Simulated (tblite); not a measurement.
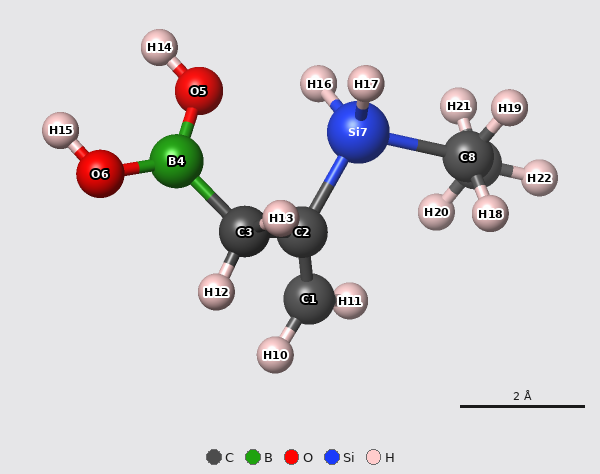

The input geometry (ball-and-stick view, seen at a tilt; atoms are numbered from 1 in the order of the input). Bond lengths as drawn: B–C 1.59 Å, B–O 1.35 Å, C–C 1.33 to 1.52 Å, C–H 1.08 to 1.09 Å, C–Si 1.89 to 1.92 Å, H–O 0.96 Å and H–Si 1.47 Å.

## Frequency calculation, with input and output: C$_{5}$H$_{13}$BO$_{2}$Si

C$_{5}$H$_{13}$BO$_{2}$Si, SMILES C=C(CB(O)O)[SiH2]CC, computed with GFN2-xTB harmonic vibrations, gas phase (tblite 0.8.0).

It belongs to a series of runs on one base structure; here: SiH2 inserted into a C-C bond.

What the program printed:
```
mode    cm-1     km/mol
  1      21.2      0.17
  2      51.5      0.29
  3      71.0      2.06
  4      87.5      0.49
  5     110.1      2.54
  6     132.1      2.33
  7     205.5      1.08
  8     229.6      0.97
  9     288.3      2.86
 10     313.9      5.58
 11     352.5      7.30
 12     402.5     18.52
 13     413.0     20.77
 14     491.4     16.78
 15     522.4     12.32
 16     535.2     63.83
 17     591.0    334.77
 18     618.7     26.75
 19     665.5      2.14
 20     677.9     33.23
 21     684.1     12.70
 22     712.9     71.48
 23     764.4    210.85
 24     785.9    250.55
 25     798.7     30.29
 26     856.1     32.22
 27     899.5     29.22
 28     913.7    262.12
 29     955.9     23.73
 30     973.5     11.70
 31     984.1     22.65
 32    1022.3      6.77
 33    1082.1     13.45
 34    1093.4     16.30
 35    1202.9     71.21
 36    1222.1     66.30
 37    1251.9     30.06
 38    1253.5    222.53
 39    1293.3    376.92
 40    1299.4      1.77
 41    1413.2      1.18
 42    1425.8      3.52
 43    1463.1      6.39
 44    1496.0      0.50
 45    1512.1      1.07
 46    1516.9      1.48
 47    1678.5      9.26
 48    2193.8    375.40
 49    2206.5    282.57
 50    2949.6     31.60
 51    2974.3     48.88
 52    2986.5     47.48
 53    2987.7     26.68
 54    3003.6     73.37
 55    3027.3     62.28
 56    3035.0     30.16
 57    3054.3     66.47
 58    3108.2     39.74
 59    3585.5      2.53
 60    3588.5      3.41
```

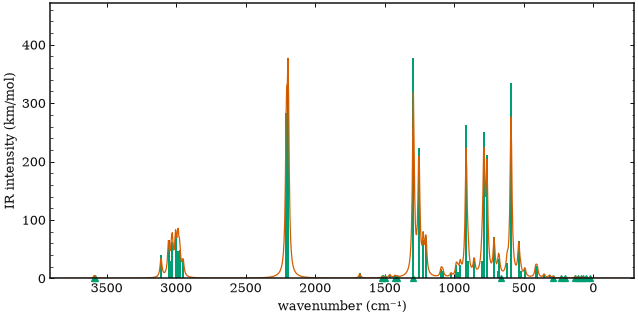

Harmonic infrared spectrum, unscaled: sticks (degenerate modes added up, dark ones marked on the axis) with a Lorentzian envelope of 16 cm⁻¹ full width, scaled to the tallest stick. 60 modes from 21 to 3588 cm⁻¹, none imaginary. The strongest line is at 1293 cm⁻¹ (377 km/mol).

This output came from the following input.

The input:
```
{"job": {"kind": "ir", "xc": "GFN2-xTB", "basis": "xTB"}, "charge": 0, "multiplicity": 1}
C     -0.284625    -1.778654    -0.830421
C     -0.561099    -0.781186    -0.000482
C     -1.893570    -0.703024     0.686650
B     -2.656369     0.646023     0.320720
O     -1.895499     1.745802     0.102676
O     -4.007004     0.646523     0.251403
Si     0.632725     0.642698     0.348410
C      2.416494    -0.044146     0.465376
C      3.164239    -0.025998    -0.862214
H     -0.991716    -2.570520    -1.034868
H      0.660976    -1.855499    -1.340217
H     -2.503417    -1.577164     0.453702
H     -1.724285    -0.708554     1.766540
H     -2.327604     2.573302    -0.114683
H     -4.443207     1.472646     0.036302
H      0.625616     1.650021    -0.720066
H      0.325772     1.255634     1.649045
H      2.409571    -1.064350     0.851257
H      2.980738     0.551878     1.183479
H      2.643787    -0.617244    -1.611785
H      3.248255     0.991617    -1.236800
H      4.169811    -0.430418    -0.750234
```

The first line tells a small driver script what to run in tblite; the rest is the geometry in Å.

Launched with:
```bash
OMP_NUM_THREADS=1 python <driver script> task.json out
```

Summary:

| quantity | value |
| --- | --- |
| outcome | converged |
| total energy | −774.7572 eV |
| zero-point energy | 108.7000 kcal/mol |
| hardware | 1 CPU thread, shared host |
| wall time | 1.8 s |
| peak memory | 0.18 GiB |

Hardware: one thread of Arm Neoverse N1. The machine was shared with other jobs.
